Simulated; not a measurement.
Input of the run:

```
crystal:
  lattice:
    - [4.398813, 0.001922, 0.016099]
    - [-0.001922, -4.460109, 0.005141]
    - [0.047353, -0.015122, 13.139628]
  atoms:
    - { symbol: Mn, position: [0.117294, 0.099582, 0.346765] }
    - { symbol: Mn, position: [0.625105, 0.575307, 0.339761] }
    - { symbol: Sn, position: [0.637109, 0.147005, 0.105513] }
    - { symbol: Sn, position: [0.131953, 0.615494, 0.559439] }
    - { symbol: Sr, position: [0.611994, 0.150662, 0.488922] }
    - { symbol: Sr, position: [0.14851, 0.626411, 0.199266] }
    - { symbol: V, position: [0.36182, 0.111642, 0.783192] }
    - { symbol: F, position: [0.381046, 0.588614, 0.782296] }
    - { symbol: F, position: [0.875157, 0.080003, 0.7748] }
    - { symbol: F, position: [0.385287, 0.06716, 0.910379] }
    - { symbol: K, position: [0.890125, 0.609506, 0.917932] }
kpoints:
  mp_grid: { grid: [4, 4, 2], shift: [0.0, 0.0, 0.0] }
magnetization:
  spin_polarized: true
scf:
  occupations: { method: fermi_dirac }
  lower_state_search: "off"
  max_iter: 200
hamiltonian:
  pseudopotentials: { kind: paw }
  xc: pbe
  hubbard:
    projectors: all-electron-ortho-atomic
    sites:
      - { species: Mn, l: d, u_eff: 4.28 }
      - { species: V, l: d, u_eff: 6.74 }
basis:
  ecutwfc: 420
  fft_grid_basis: typed
output:
  forces: true
  stress: true
  eigenvalues: true
  bader: true
  populations: true
  elf: true
  write_potential: true
  volumetric_format: npy
  dos:
    e_range: [-12, 8]
    de: 0.05
    projected:
      site_lists: { F: [F], K: [K], Mn: [Mn], Sn: [Sn], Sr: [Sr], V: [V] }
checkpoint:
  read: saved_state
```

What will the density of states look like?

It is a metal. The density of states at the Fermi level is about 4.4 per eV and cell (mean within 0.25 eV), or 0.4 per atom. By projected weight, the states within 0.3 eV of the Fermi level are Sn 5p (65 %) and Mn 3d (20 %); the projections cover about 85 % of the total there. At the Fermi level spin up gives about 2.4 and spin down about 1.9 states per eV, a polarisation (up − down)/(up + down) of about 0.1. The two spin channels differ: the cell has a net moment of 2.7 μB, with spin down in the majority. Local moments are larger (12.2 μB in all) and partly cancel.

This magnetic state lies 10 meV an atom above the lowest one found. The atoms aren't at rest in this cell (largest force 8.3 eV/Å), so the relaxed material can differ.

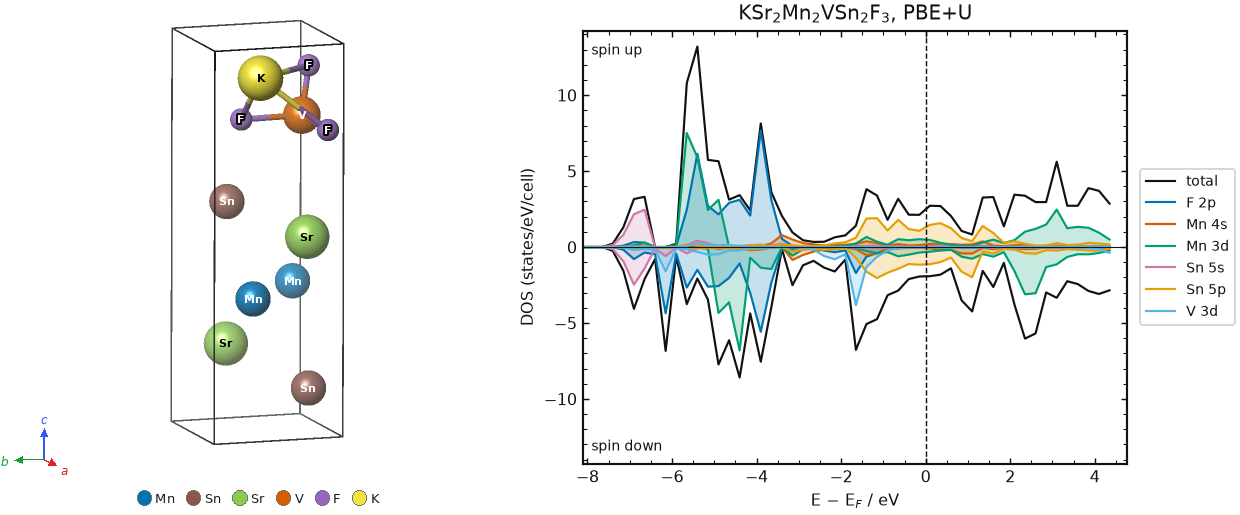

Density of states, beside the structure. Energies are counted from the Fermi level. The partial curves are projected on Löwdin-orthogonalised atomic shells; they sum to less than the total at higher energies, where shells without a projector contribute. Spin-down states are drawn negative.

The picture comes from a calculation with the program.

Cost: the run behind this (11 atoms in its input) took 2.2 min of wall time on 2 threads (processor not recorded). The program was a development build.
